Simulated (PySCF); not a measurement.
Geometry relaxation, with input and output: C₈H₈

The run: geometry relaxation of C₈H₈. Method and program: PBE0-D3(BJ)/def2-SVP geometry optimisation, gas phase (PySCF 2.14.0).

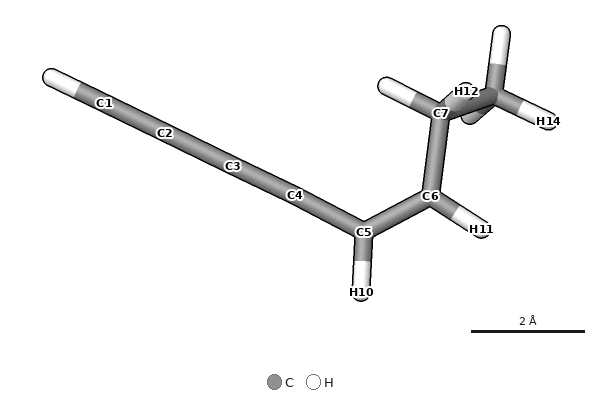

The structure as given in the input (stick view, seen at a tilt; atoms are numbered from 1 in the order of the input). Bond lengths as drawn: C–C 1.21 to 1.53 Å and C–H 1.05 to 1.10 Å.

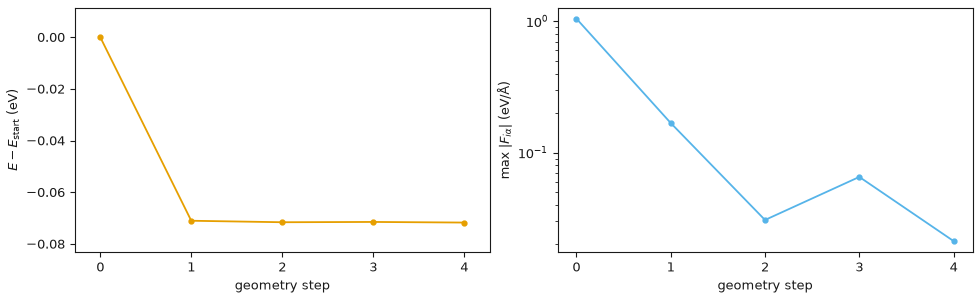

Progress of the relaxation, step by step (steps are counted from 0).

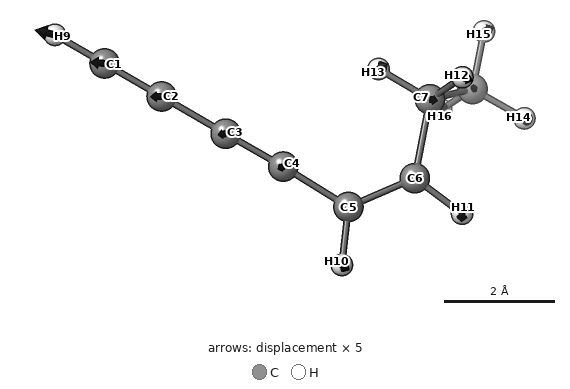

The starting structure with the displacements as black arrows, magnified 5 times (ball-and-stick view, seen at a tilt). The two geometries are laid on each other by the best rigid fit. H9 moves most after the best rigid fit: 0.078 Å. By element the largest moves are H 0.078 Å, C 0.054 Å. Among the contacts that change: C1–H9 1.048 → 1.074 Å, C4–C5 1.402 → 1.416 Å, C5–C6 1.335 → 1.348 Å, C2–C3 1.355 → 1.368 Å. Among the angles that change: C5–C6–H11 119.2° → 117.2°. After 4 geometry steps the energy has fallen by 0.072 eV. The largest force component goes from 1 to 0.021 eV/Å. (Atoms are counted from 1 in the order of the input.)

The input and output of the run follow.

The input
```
{"job": {"xc": "PBE0", "basis": "def2-SVP", "d3": "d3bj", "grid": 1, "kind": "geom"}, "charge": 0, "multiplicity": 1}
C      4.574024    -0.423426     0.345840
C      3.454075    -0.367604    -0.097089
C      2.195589    -0.307503    -0.595385
C      1.066632    -0.248689    -1.034809
C     -0.224264    -0.207700    -1.581297
C     -1.275192     0.362613    -0.987809
C     -1.245059     1.034341     0.344863
C     -2.263052     0.412375     1.300908
H      5.549151    -0.471176     0.726942
H     -0.327220    -0.679154    -2.552207
H     -2.236732     0.341969    -1.483318
H     -1.486484     2.094385     0.213132
H     -0.242943     0.963533     0.772047
H     -3.269368     0.489515     0.893964
H     -2.240329     0.922253     2.260979
H     -2.036425    -0.639303     1.461830
```

The first line tells a small driver script what to run in PySCF; the rest is the geometry in Å.

Command:
```bash
OMP_NUM_THREADS=1 python <driver script> task.json out
```

Log
```
step   0  E = -308.92590872  max force = 0.020365
step   1  E = -308.92851937  max force = 0.003270
step   2  E = -308.92854053  max force = 0.000597
step   3  E = -308.92853639  max force = 0.001270
step   4  E = -308.92854510  max force = 0.000411
optimisation converged
```

Trajectory as extended XYZ (Å, eV, eV/Å), 5 frames, from step=0 to step=4
```
16
Properties=species:S:1:pos:R:3:forces:R:3 step=0 energy=-8406.30215
C     4.5740   -0.4234    0.3458    0.2195  -0.0037   0.0827
C     3.4541   -0.3676   -0.0971   -0.5520   0.0183  -0.2211
C     2.1956   -0.3075   -0.5954    0.3399  -0.0111   0.1356
C     1.0666   -0.2487   -1.0348   -0.4214   0.0206  -0.1576
C    -0.2243   -0.2077   -1.5813    0.1571  -0.1803  -0.2669
C    -1.2752    0.3626   -0.9878   -0.0918   0.4986   0.6501
C    -1.2451    1.0343    0.3449   -0.3757  -0.4983  -0.0594
C    -2.2630    0.4124    1.3009    0.4162   0.2820  -0.3172
H     5.5492   -0.4712    0.7269    1.0472  -0.0521   0.4153
H    -0.3272   -0.6792   -2.5522   -0.1702  -0.1737  -0.3905
H    -2.2367    0.3420   -1.4833   -0.4103  -0.0618  -0.3342
H    -1.4865    2.0944    0.2131    0.0114   0.3302  -0.0399
H    -0.2429    0.9635    0.7721    0.2982   0.0956   0.0834
H    -3.2694    0.4895    0.8940   -0.4500  -0.0073  -0.1022
H    -2.2403    0.9223    2.2610   -0.0517   0.1690   0.4161
H    -2.0364   -0.6393    1.4618    0.0336  -0.4258   0.1057
16
Properties=species:S:1:pos:R:3:forces:R:3 step=1 energy=-8406.37319
C     4.4978   -0.2083    0.3409    0.1681  -0.0121   0.0633
C     3.3661   -0.1549   -0.1042   -0.0773   0.0119  -0.0281
C     2.0941   -0.0911   -0.6033    0.0505  -0.0142   0.0161
C     0.9555   -0.0328   -1.0459   -0.0103   0.0046   0.0038
C    -0.3504    0.0218   -1.5879   -0.0191  -0.0036  -0.0346
C    -1.4073    0.5997   -0.9825   -0.0950  -0.0439  -0.0851
C    -1.4055    1.2564    0.3536    0.0913   0.1010   0.0274
C    -2.4150    0.6391    1.3142   -0.0711  -0.0469   0.0455
H     5.4992   -0.2582    0.7331   -0.0931   0.0057  -0.0360
H    -0.4849   -0.4408   -2.5731   -0.0014   0.0170   0.0230
H    -2.3679    0.5690   -1.5145    0.0544   0.0079   0.0300
H    -1.6466    2.3285    0.2169    0.0157  -0.0527   0.0039
H    -0.3908    1.2167    0.7833   -0.0396   0.0105  -0.0158
H    -3.4409    0.6998    0.9143    0.0296  -0.0062   0.0144
H    -2.4046    1.1571    2.2857    0.0022  -0.0083  -0.0285
H    -2.1902   -0.4240    1.4946   -0.0049   0.0293   0.0008
16
Properties=species:S:1:pos:R:3:forces:R:3 step=2 energy=-8406.37377
C     4.4939   -0.2102    0.3461   -0.0072  -0.0026  -0.0050
C     3.3622   -0.1548   -0.1012   -0.0018   0.0055   0.0010
C     2.0912   -0.0897   -0.6024    0.0031  -0.0096  -0.0026
C     0.9529   -0.0297   -1.0469   -0.0042   0.0148   0.0058
C    -0.3529    0.0257   -1.5917   -0.0132  -0.0158  -0.0276
C    -1.4135    0.5985   -0.9875    0.0307  -0.0067   0.0173
C    -1.4048    1.2572    0.3493   -0.0148   0.0143   0.0089
C    -2.4080    0.6366    1.3180   -0.0089  -0.0049   0.0061
H     5.4921   -0.2614    0.7392    0.0035   0.0010   0.0016
H    -0.4850   -0.4342   -2.5776    0.0025  -0.0039  -0.0023
H    -2.3735    0.5660   -1.5169    0.0101   0.0084   0.0012
H    -1.6501    2.3266    0.2121   -0.0046  -0.0031   0.0026
H    -0.3887    1.2229    0.7727   -0.0049  -0.0037  -0.0048
H    -3.4357    0.6910    0.9244    0.0037  -0.0004  -0.0023
H    -2.3941    1.1577    2.2868    0.0002   0.0036  -0.0008
H    -2.1774   -0.4240    1.5007    0.0057   0.0031   0.0009
16
Properties=species:S:1:pos:R:3:forces:R:3 step=3 energy=-8406.37366
C     4.5011   -0.2144    0.3391   -0.0653   0.0014  -0.0272
C     3.3685   -0.1575   -0.1063    0.0272   0.0026   0.0126
C     2.0968   -0.0912   -0.6056   -0.0174  -0.0046  -0.0081
C     0.9578   -0.0297   -1.0482    0.0132   0.0074   0.0018
C    -0.3490    0.0258   -1.5913    0.0186   0.0120   0.0526
C    -1.4074    0.5980   -0.9824   -0.0173   0.0088  -0.0020
C    -1.4099    1.2610    0.3534    0.0101  -0.0430  -0.0132
C    -2.4146    0.6365    1.3193    0.0192   0.0063  -0.0155
H     5.4990   -0.2668    0.7306    0.0364  -0.0008   0.0141
H    -0.4834   -0.4329   -2.5772   -0.0037  -0.0044  -0.0036
H    -2.3656    0.5644   -1.5130   -0.0287   0.0055  -0.0156
H    -1.6618    2.3275    0.2114   -0.0084   0.0139  -0.0053
H    -0.3965    1.2350    0.7821    0.0177  -0.0054   0.0075
H    -3.4399    0.6810    0.9196   -0.0078   0.0003  -0.0082
H    -2.4101    1.1624    2.2852   -0.0001   0.0079   0.0076
H    -2.1763   -0.4209    1.5084    0.0064  -0.0078   0.0025
16
Properties=species:S:1:pos:R:3:forces:R:3 step=4 energy=-8406.37389
C     4.4963   -0.2126    0.3425   -0.0191  -0.0008  -0.0090
C     3.3644   -0.1560   -0.1040    0.0062   0.0034   0.0040
C     2.0932   -0.0902   -0.6046   -0.0045  -0.0054  -0.0037
C     0.9547   -0.0290   -1.0482    0.0036   0.0063  -0.0028
C    -0.3514    0.0260   -1.5925    0.0076  -0.0003   0.0212
C    -1.4104    0.5980   -0.9848   -0.0062   0.0067  -0.0003
C    -1.4074    1.2594    0.3513    0.0005  -0.0175  -0.0033
C    -2.4099    0.6358    1.3195    0.0086   0.0028  -0.0046
H     5.4944   -0.2646    0.7352    0.0136   0.0003   0.0052
H    -0.4848   -0.4330   -2.5785   -0.0010  -0.0033  -0.0009
H    -2.3697    0.5655   -1.5145   -0.0105   0.0050  -0.0068
H    -1.6580    2.3268    0.2111   -0.0057   0.0066  -0.0013
H    -0.3924    1.2310    0.7769    0.0074  -0.0041   0.0014
H    -3.4364    0.6826    0.9227   -0.0031  -0.0010  -0.0043
H    -2.4014    1.1609    2.2860   -0.0013   0.0041   0.0031
H    -2.1726   -0.4223    1.5067    0.0040  -0.0030   0.0022
```

Summary

| quantity | value |
| --- | --- |
| outcome | converged |
| total energy | −308.928545 hartree |
| dipole moment | 1.35 D |
| point group | C1 |
| hardware | 1 CPU thread, shared host |
| wall time | 36 s |
| peak memory | 0.65 GiB |

Hardware: one thread of AMD EPYC 7B13. The machine was shared with other jobs.
